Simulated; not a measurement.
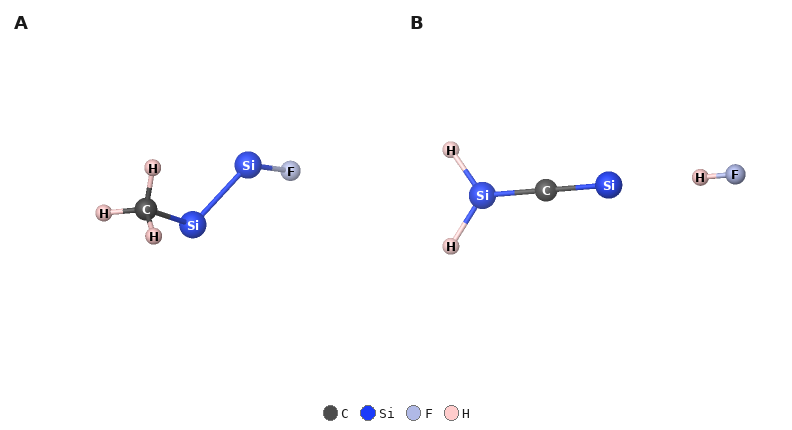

2 stationary structures of one formula. Geometries: PBE0-D4/def2-TZVP. Electronic energies: PBE-D4/def2-TZVPP, without zero-point energy. No frequency run is at hand to confirm each as a minimum. Each is one conformer, not always the lowest.

> Which is lowest in energy, and by how much?

A is lowest (Cs); B lies 203.9 kJ/mol above it.

Give E(B) − E(A) in kJ/mol at these levels too: B3LYP-D4/def2-TZVPP; r2SCAN-D4/def2-TZVPP; RHF-CCSD(T) (frozen core)/def2-TZVPP; ωB97M-V/def2-TZVPP; PBE0-D4/def2-TZVPP; PBE0-D4/def2-TZVP; PBE-D4/def2-TZVPP.

```csv
level,E(B) − E(A) (kJ/mol)
B3LYP-D4/def2-TZVPP,+177.3
r2SCAN-D4/def2-TZVPP,+203.5
RHF-CCSD(T) (frozen core)/def2-TZVPP,+188.6
ωB97M-V/def2-TZVPP,+172.6
PBE0-D4/def2-TZVPP,+198.2
PBE0-D4/def2-TZVP,+201.7
PBE-D4/def2-TZVPP,+203.9
```

Cost: 14 timed runs behind this (inputs of 7 atoms) took 0.65 to 49 s of wall time each (median 2.4 s), on 2 threads of AMD EPYC 9R45 or Intel Xeon Platinum 8375C. The hosts were shared, so the times are rough. The program was a development build.
